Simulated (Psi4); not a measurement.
**HBr (hydrogen bromide) at BCCD/aug-pcseg-1**

What is the vertical singlet–triplet gap of HBr (hydrogen bromide) at BCCD/aug-pcseg-1? The job is set up through a Python script.

Program for the calculation: Psi4 1.11.

## Step 1: The structure to begin with

HBr: 2 atoms, total charge 0, spin state singlet. As SMILES, `Br`. The shape is that of a GFN2-xTB optimisation.

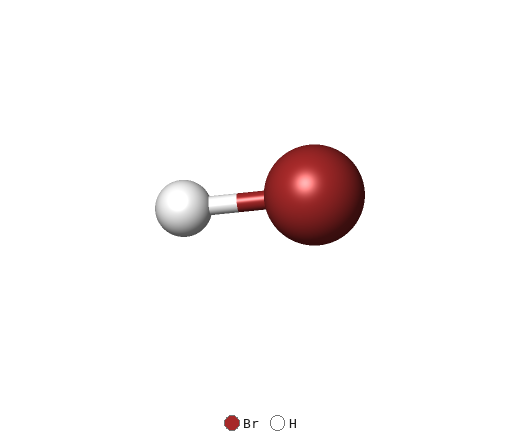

The structure, seen from a chosen angle (bromine red, hydrogen white).

## Step 2: A single-point energy at BCCD/aug-pcseg-1

brh.xyz

```xyz
2
BrH
Br    -0.594900     0.214950    -0.300840
H      0.594900    -0.214950     0.300840
```

run.py

```python
import psi4

psi4.set_memory(1600000000)
psi4.set_num_threads(1)
psi4.core.set_output_file('psi4.out', False)

with open('brh.xyz') as f:
    atoms = ''.join(f.readlines()[2:])
molecule = psi4.geometry('0 1\n' + atoms + '')

psi4.set_options({
    'reference': 'rhf',
    'scf_type': 'pk',
    'freeze_core': True,
})

e_tot, wfn = psi4.energy('bccd/aug-pcseg-1', return_wfn=True)
print('E =', round(e_tot, 9))
```

The run is started by

```bash
$ python run.py
```

psi4.out:

```text
[...]
  Running in c2v symmetry.
[...]
  Nuclear repulsion =   13.221146466516117
[...]
  Multiplicity = 1
[...]
  Nalpha       = 18
  Nbeta        = 18
[...]
    Number of basis functions: 45
[...]
   @RHF iter   1: -2572.56243414987148   -1.63042e+00   1.96164e-02 ADIIS/DIIS
[...]
   @RHF iter  10: -2572.67127381953242   -9.09495e-13   1.04987e-09 DIIS
[...]
    Orbital Energies [Eh]
    ---------------------
    Doubly Occupied:
       1A1  -489.951174     2A1   -65.125121     3A1   -58.528086
       1B2   -58.526837     1B1   -58.526837     4A1    -9.837257
       5A1    -7.479709     2B1    -7.470887     2B2    -7.470887
       6A1    -3.226229     3B1    -3.221480     3B2    -3.221480
       1A2    -3.211567     7A1    -3.211567     8A1    -1.038094
       9A1    -0.589586     4B1    -0.437553     4B2    -0.437553
[...]
  @RHF Final Energy: -2572.67127381953242
   => Energetics <=
    Nuclear Repulsion Energy =             13.2211464665161174
    One-Electron Energy =               -3608.7610296569496313
    Two-Electron Energy =                1022.8686093709007991
    Total Energy =                      -2572.6712738195328711
[...]
 Multipole Moments:
 ------------------------------------------------------------------------------------
     Multipole            Electronic (a.u.)      Nuclear  (a.u.)        Total (a.u.)
 ------------------------------------------------------------------------------------
 L = 1.  Multiply by 2.5417464519 to convert [e a0] to [Debye]
 Dipole X            :          0.0000000           -0.0000000           -0.0000000
 Dipole Y            :          0.0000000            0.0000000            0.0000000
 Dipole Z            :         -1.0495766            1.4455699            0.3959933
 Magnitude           :                                                    0.3959933
[...]
      * MP2 total energy                      = -2572.807964558064668
[...]
      * CCSD total energy                     = -2572.821529248863953
[...]
      * MP2 total energy                      = -2572.809466474125202
[...]
      * CCSD total energy                     = -2572.821394200006580
[...]
      * MP2 total energy                      = -2572.809480056065695
[...]
      * CCSD total energy                     = -2572.821392142331661
[...]
```

On the terminal:

```text
E = -2572.821392142
```

It took 2.4 s on 1 thread of Intel Xeon 6975P-C (Granite Rapids), shared host; peak memory 0.21 GiB.

## Step 3: The triplet at the same level

brh.py

```python
import psi4

psi4.set_memory('1600 MB')
psi4.set_num_threads(1)
psi4.core.set_output_file('run.log', False)

m = psi4.geometry("""
0 3
Br
H 1 1.400877
""")

psi4.set_options({
    'reference': 'uhf',
    'scf_type': 'pk',
    'freeze_core': True,
})

e_tot, wfn = psi4.energy("bccd/aug-pcseg-1", molecule=m, return_wfn=True)
print('E =', round(e_tot, 9))
```

The run is started by

```bash
$ python brh.py
```

run.log:

```text
[...]
  Running in c2v symmetry.
[...]
  Nuclear repulsion =   13.221148161794360
[...]
  Multiplicity = 3
[...]
  Nalpha       = 19
  Nbeta        = 17
[...]
    Number of basis functions: 45
[...]
   @UHF iter   1: -2572.39934548180554   -1.46733e+00   1.46076e-02 DIIS/ADIIS
[...]
   @UHF iter  14: -2572.44799445664557   -3.63798e-12   4.09609e-09 DIIS
[...]
   @S^2 Observed:                2.009896740E+00
[...]
    Orbital Energies [Eh]
    ---------------------
    Alpha Occupied:
       1A1  -490.044088     2A1   -65.217089     1B2   -58.624348
       3A1   -58.618450     1B1   -58.616507     4A1    -9.934816
       2B2    -7.585626     5A1    -7.567303     2B1    -7.560625
       6A1    -3.324599     3B2    -3.320582     1A2    -3.314661
       7A1    -3.303495     3B1    -3.302617     8A1    -1.158032
       9A1    -0.676036     4B2    -0.589827     4B1    -0.523061
      10A1    -0.191379
    Alpha Virtual:
      11A1     0.051657    12A1     0.089279     5B2     0.092355
       5B1     0.102486    13A1     0.149419     6B2     0.186131
[...]
  @UHF Final Energy: -2572.44799445664557
   => Energetics <=
    Nuclear Repulsion Energy =             13.2211481617943605
    One-Electron Energy =               -3605.5531105089348785
    Two-Electron Energy =                1019.8839678904953416
    Total Energy =                      -2572.4479944566455742
  UHF NO Occupations:
  HONO-2 :    9 A1 1.9974442
  HONO-1 :   10 A1 1.0000000
[...]
 Multipole Moments:
 ------------------------------------------------------------------------------------
     Multipole            Electronic (a.u.)      Nuclear  (a.u.)        Total (a.u.)
 ------------------------------------------------------------------------------------
 L = 1.  Multiply by 2.5417464519 to convert [e a0] to [Debye]
 Dipole X            :          0.0000000            0.0000000            0.0000000
 Dipole Y            :          0.0000000            0.0000000            0.0000000
 Dipole Z            :         -2.1102627            1.4455697           -0.6646929
 Magnitude           :                                                    0.6646929
[...]
      * MP2 total energy                      = -2572.565628422858481
[...]
      * CCSD total energy                     = -2572.581931354955486
[...]
      * MP2 total energy                      = -2572.568038648913443
[...]
      * CCSD total energy                     = -2572.581735870648117
[...]
      * MP2 total energy                      = -2572.568051591146741
[...]
      * CCSD total energy                     = -2572.581733261723912
[...]
```

On the terminal:

```text
E = -2572.581733262
```

Wall time 3.3 s (1 thread of Intel Xeon 6975P-C (Granite Rapids), shared host); peak memory 0.21 GiB.

## Step 4: Summary of results

At BCCD/aug-pcseg-1, 9 core orbitals frozen:

| quantity | value |
| --- | --- |
| singlet: total energy | -2572.82139 Eh |
| singlet: HOMO energy (Hartree–Fock orbitals) | -11.91 eV |
| singlet: LUMO energy (Hartree–Fock orbitals) | 0.80 eV |
| singlet: HOMO–LUMO gap (Hartree–Fock orbitals) | 12.71 eV |
| singlet: correlation energy (9 core orbitals frozen) | -150.1 mEh |
| triplet: total energy | -2572.58173 Eh |
| triplet: HOMO energy (Hartree–Fock orbitals) (highest over α and β) | -5.21 eV |
| triplet: LUMO energy (Hartree–Fock orbitals) (lowest over α and β) | -2.80 eV |
| triplet: correlation energy (9 core orbitals frozen) | -133.7 mEh |
| triplet: ⟨S²⟩ of the reference determinant | 2.010 |
| vertical energy of the triplet above the singlet | 6.521 eV |

At this shape the triplet lies 6.52 eV (150 kcal/mol) above the singlet.
